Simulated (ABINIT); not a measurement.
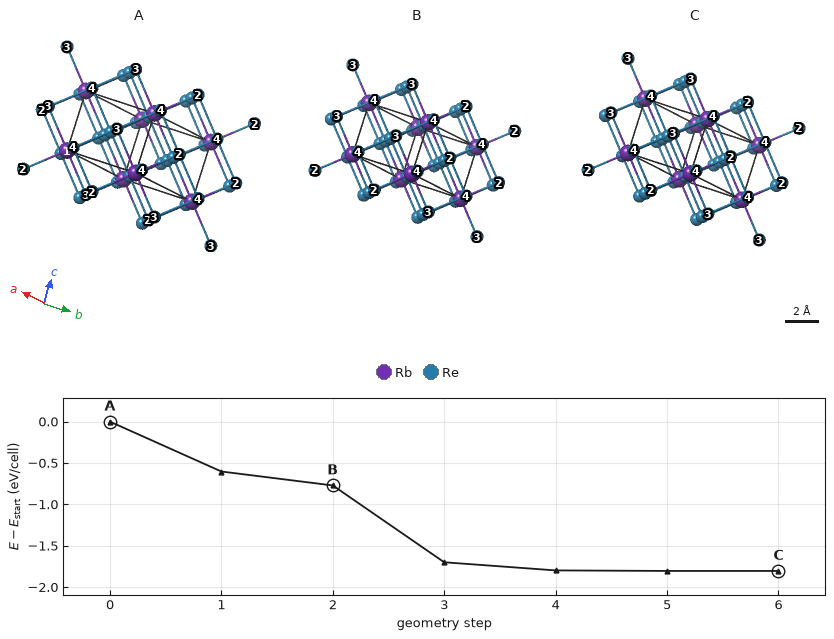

Frames of a relaxation of crystalline RbRe3 (a generated structure, set up in Im-3m), marked on the history of the run. A ball-and-stick model of the cell of the calculation, seen from a free direction.

The run lets cell and atoms move.

The calculation used Kohn-Sham DFT of a periodic cell, PBE, JTH PAW PBE v2.0 (ABINIT).

Input file:
```
# Pseudopotentials
pp_dirpath "./"
pseudos "Rb.GGA_PBE-JTH.xml, Re.GGA_PBE-JTH.xml"

# Structure
acell 5.1033527258 5.1033527258 5.1033527258 Angstrom
rprim
    -0.5773502692     0.5773502692     0.5773502692
     0.5773502692    -0.5773502692     0.5773502692
     0.5773502692     0.5773502692    -0.5773502692
ntypat 2
znucl 37 75
natom 4
typat 1 2 2 2
xcart
     0.0000000000     0.0000000000     0.0000000000
     5.5679307599     0.0000000000     0.0000000000
     0.0000000000     5.5679307599     0.0000000000
     0.0000000000     0.0000000000     5.5679307599
chkprim 0
chksymtnons 0
tolsym 1.0e-6

# Plane-wave basis
ecut 17.0
pawecutdg 34.0

# k points
kptopt 1
ngkpt 7 7 7
nshiftk 1
shiftk 0.0 0.0 0.0

# Exchange and correlation
ixc 11

# Bands and occupations
nband 33
occopt 3
tsmear 0.05 eV

# SCF cycle
nstep 100
tolvrs 1.0e-9

# Output
iomode 3
prtwf 0
prtden 0
prteig 0
prtebands 0
enunit 1

# Relaxation
ionmov 2
ntime 60
tolmxf 0.0001
optcell 2
dilatmx 1.15
ecutsm 0.5
chkdilatmx 0
```

Launched with:
```bash
abinit run.abi > log 2>&1
```

Q: What happens along the run?

A: The energy falls by 1.804 eV per cell of the calculation in 6 geometry steps. All forces vanish by symmetry, so only the cell relaxes. Pressure: −18.10 GPa at the start and −0.01 GPa at the end. The atoms keep their places relative to the cell (all moves are under 0.005 Å). Cell: a = b = c 5.103 → 4.661 Å (−8.7 %). Volume −23.8 %. Among the contacts that change: Rb1–Re2 2.946 → 2.691 Å, Re2–Re3 2.946 → 2.691 Å. The space group stays Im-3m (No. 229). From step 0 to 2: volume −35.4 %, energy −0.771 eV per cell of the calculation. From step 2 to 6: volume +18.0 %, energy −1.033 eV per cell of the calculation.

```tsv
step	E − E(0), meV/atom	pressure, GPa	volume, Å³/atom
0	0.00	-18.10	25.579
1	-150.64	-16.54	24.189
2	-192.72	32.63	16.521
3	-424.77	-6.73	20.684
4	-449.36	-1.82	19.779
5	-450.97	0.15	19.468
6	-450.98	-0.01	19.492
```

Run time: the PBE cell relaxation behind this (4 atoms in its input) took 11 min (wall time) on one thread of Arm Neoverse V2. The host was shared with other jobs, which can slow a run.
